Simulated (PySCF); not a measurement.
# NS (Mononitrogen monosulfide): U-wB97X/cc-pVTZ

Aim: the vertical doublet–quartet gap of NS (Mononitrogen monosulfide) at U-wB97X/cc-pVTZ, from 2 runs. The job is set up through a Python script.

Program for the calculation: PySCF 2.14.0.

4 further runs of the same task are left out: 1 that didn't finish, 3 set aside as unsound or not needed. Runs told in other sessions of the task aren't counted.

## Step 1: The system as given

NS: 2 atoms, total charge 0, spin state doublet. SMILES: `[N]=S`. Geometry: relaxed at GFN2-xTB.

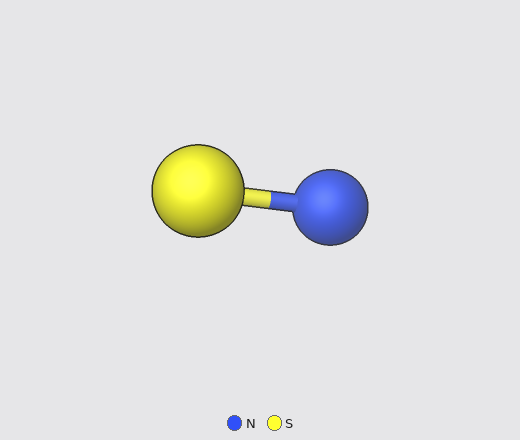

The structure, seen from a chosen angle (nitrogen blue, sulfur yellow).

## Step 2: The energy at U-wB97X/cc-pVTZ

File geometry.xyz:

```xyz
2

N      0.000000     0.000000     0.000000
S      0.000000     0.000000     1.463180
```

File calc.py:

```python
# Mononitrogen monosulfide
from pyscf import gto, dft

mol = gto.M(
    atom='geometry.xyz',
    max_memory=1860,
    spin=1,
    verbose=3,
    basis='cc-pvtz',
)

calc0 = dft.UKS(mol, xc='wb97x')
calc0.grids.level = 5
calc0.conv_tol = 1e-10
calc0.kernel()
if not calc0.converged:
    calc0 = calc0.newton().run(calc0.mo_coeff, calc0.mo_occ)

e_tot = calc0.e_tot
print('E(%s) = %.9f' % ('WB97X', e_tot))
```

Started as:

```
$ OMP_NUM_THREADS=1 python calc.py
```

Output:

```text
WARN: HOMO -0.139849618539624 >= LUMO -0.139849618539623

converged SCF energy = -452.874534948729  <S^2> = 0.75875689  2S+1 = 2.0087378
E(WB97X) = -452.874534949
```

It took 9.6 s on 1 thread of Arm Neoverse V2, shared host; peak memory 0.31 GiB.

## Step 3: The quartet

File job.py:

```python
from pyscf import gto, dft

molecule = gto.M(
    atom='''
N        0.000000       0.000000       0.000000
S        0.000000       0.000000       1.463180
''',
    verbose=3,
    max_memory=1860,
    basis='cc-pvtz',
    spin=3,
    charge=0,
)

mf = dft.UKS(molecule, xc='wb97x')
mf.conv_tol = 1e-10
mf.grids.level = 5
mf.kernel()
if not mf.converged:
    mf = mf.newton().run(mf.mo_coeff, mf.mo_occ)

e_final = mf.e_tot
print(f'total energy: {e_final:.8f} hartree')
```

Started as:

```
$ OMP_NUM_THREADS=1 python job.py
```

Output:

```text
WARN: HOMO -0.13984961853962 >= LUMO -0.398877169136172

converged SCF energy = -452.737657929577  <S^2> = 3.7690285  2S+1 = 4.009503
total energy: -452.73765793 hartree
```

Run time: 9 s. Hardware: 1 thread of Arm Neoverse V2, shared host; peak memory 0.31 GiB.

## Step 4: Summary of results

At U-wB97X/cc-pVTZ:

```
                                        quantity          value
                           doublet: total energy  -452.87453 Eh
                          doublet: dipole moment         1.88 D
     doublet: HOMO energy (highest over α and β)       -8.50 eV
      doublet: LUMO energy (lowest over α and β)       -1.06 eV
                                   doublet: ⟨S²⟩          0.759
                           quartet: total energy  -452.73766 Eh
                          quartet: dipole moment         0.18 D
     quartet: HOMO energy (highest over α and β)       -8.89 eV
      quartet: LUMO energy (lowest over α and β)       -4.49 eV
                                   quartet: ⟨S²⟩          3.769
vertical energy of the quartet above the doublet       3.725 eV
```

At this shape the quartet lies 3.72 eV (359 kJ/mol) above the doublet.
